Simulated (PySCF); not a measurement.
C2H8N3PSi (SMILES C=N[Si](N)(P)N=C)

```yaml
atoms:
  - { symbol: C, position_ang: [2.2364, -0.8084, 0.7341] }
  - { symbol: N, position_ang: [1.0181, -1.0607, 0.7806] }
  - { symbol: Si, position_ang: [-0.2784, -0.3474, -0.1315] }
  - { symbol: N, position_ang: [-0.9513, -1.6643, -1.0198] }
  - { symbol: P, position_ang: [0.2239, 1.2831, -1.6223] }
  - { symbol: N, position_ang: [-1.3229, 0.2615, 1.1274] }
  - { symbol: C, position_ang: [-1.8469, 1.3919, 1.1737] }
  - { symbol: H, position_ang: [2.9187, -1.3567, 1.3778] }
  - { symbol: H, position_ang: [2.6958, -0.0562, 0.0795] }
  - { symbol: H, position_ang: [-1.7908, -1.4862, -1.5468] }
  - { symbol: H, position_ang: [-1.0427, -2.5314, -0.5161] }
  - { symbol: H, position_ang: [1.0306, 1.9602, -0.7221] }
  - { symbol: H, position_ang: [1.2969, 0.6015, -2.1602] }
  - { symbol: H, position_ang: [-1.6780, 2.1819, 0.4290] }
  - { symbol: H, position_ang: [-2.5137, 1.6392, 1.9947] }
```

Geometry: GFN2-xTB.

These are results of PySCF, PBE0/pcSseg-1, SCF density, gas phase, non-relativistic, not measurements.

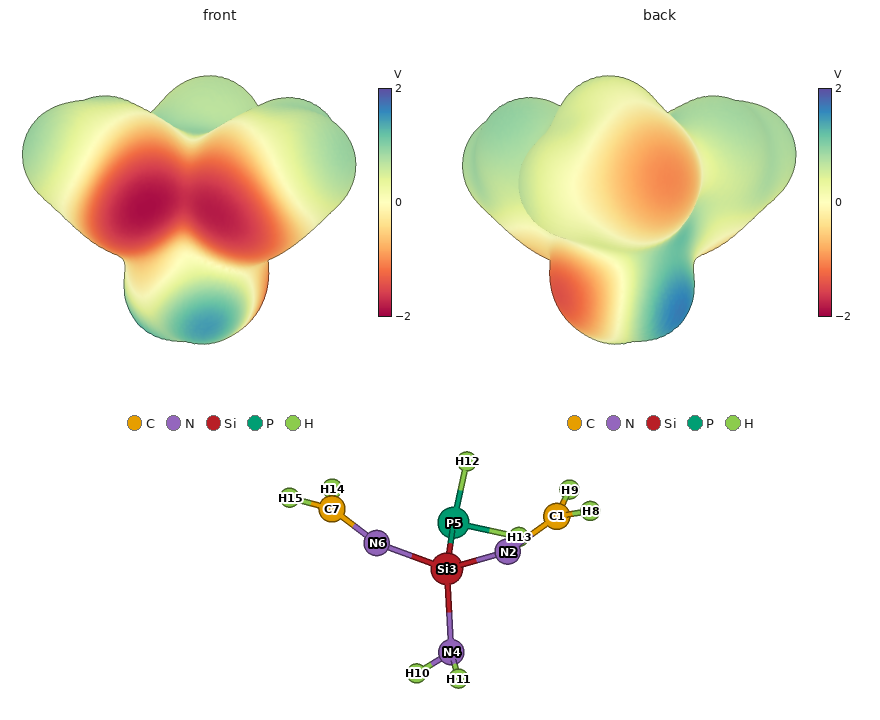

Figure 1. The electrostatic potential painted on the density surface at 0.002 e/bohr³, seen from the front and from behind; red is negative and blue positive. The bare structure is drawn below in the same view.

> Describe the electrostatic potential map.

The most negative region (about −1.9 V, or −44 kcal/mol for a unit charge) lies over N6, the most positive (about +1.6 V, or +37 kcal/mol for a unit charge) over H10. N6 is a likely acceptor of a hydrogen bond.

> What dipole moment does the calculation give?

Its dipole moment is 0.83 D.

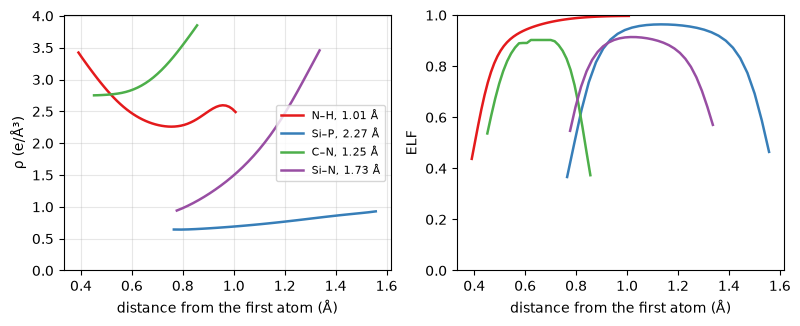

Figure 2. Electron density and ELF along straight lines between neighbouring atoms. The curves leave out the atomic cores.

> What can be read from the curves?

N–H (1.01 Å): ρ is about 2.8 e/Å³ halfway; the ELF climbs to about 1 towards the hydrogen, as it does in any bond to H (a covalent bond by its length).
Si–P (2.27 Å): ρ at the midpoint is about 0.74 e/Å³, with its minimum of 0.64 e/Å³ about 0.8 Å from Si; the ELF peaks at about 0.95 between the atoms: a shared electron pair.
C–N (1.25 Å): ρ is about 2.9 e/Å³ halfway; the ELF peaks at about 0.90 between the atoms (a multiple bond).
Si–N (1.73 Å): ρ at the midpoint is about 1.1 e/Å³; the ELF peaks at about 0.90 between the atoms, as expected for a polar covalent bond.

The PBE0/pcSseg-1 NMR shielding run behind this (15 atoms in its input) took 34 s (wall time) on one thread of Arm Neoverse V1, with a peak memory of 0.78 GiB. The host was shared, so the time is rough.
